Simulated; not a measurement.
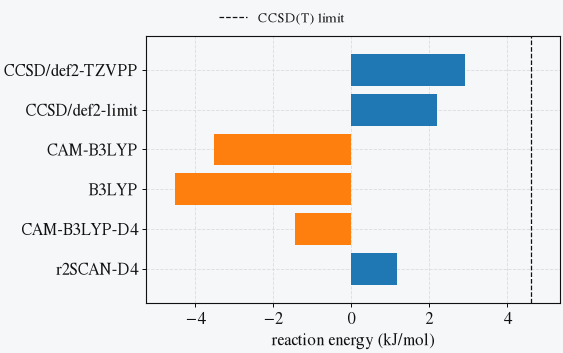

Electronic reaction energy of CH₇NOSi (N[SiH2]CO) + HF (F) → CH₆FNSi (N[SiH2]CF) + H₂O (O) (SMILES in brackets) at several levels (functionals in def2-TZVPP unless a basis is named), isolated molecules at PBE0-D4 triple-zeta geometries, minima by their frequencies, no zero-point or thermal terms. The line is frozen-core CCSD(T) at the basis limit (MP2 extrapolated from triple and quadruple zeta, plus CCSD(T) less MP2 in a smaller set). No dispersion term is added to CAM-B3LYP and B3LYP. The distance of CCSD/def2-TZVPP to the limit includes basis error.

### Which level comes closest to the line (CCSD(T) limit), and which misses most?

Closest CCSD/def2-TZVPP (2.9 kJ/mol), against 4.6 kJ/mol; farthest B3LYP (−4.5 kJ/mol).

### What do zero-point energy and temperature add?

Zero-point change −2.3 kJ/mol; at 298.15 K and 1 bar the CCSD(T) limit plus thermal terms gives an enthalpy of reaction of 3.6 and a free energy of −2.4 kJ/mol (harmonic PBE0-D4 modes, ideal gas).

Caveats: one conformer of each flexible molecule.
